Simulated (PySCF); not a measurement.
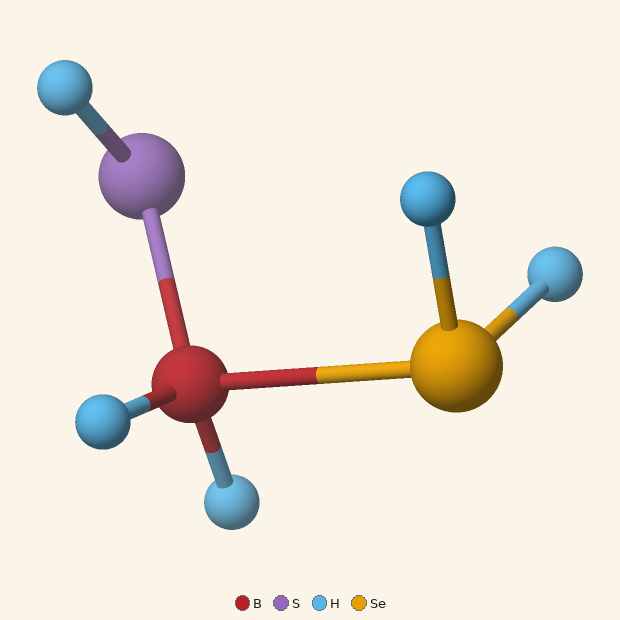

The picture shows a molecular structure as a ball-and-stick model. Every bond is drawn as one stick, whatever its order.

The geometry was computed by an optimisation with PBE0-D4/def2-TZVP. No frequency run is at hand to confirm it as a minimum.

Give the formula.

BH₅SSe, 8 atoms: 1 boron, 5 hydrogen, 1 sulfur and 1 selenium.

Give the symmetry (Schoenflies symbol).

C1.

The PBE0-D4/def2-TZVP run behind this (8 atoms in its input) needed 4.5 min on 4 threads of Arm Neoverse V2. The host was shared with other jobs.
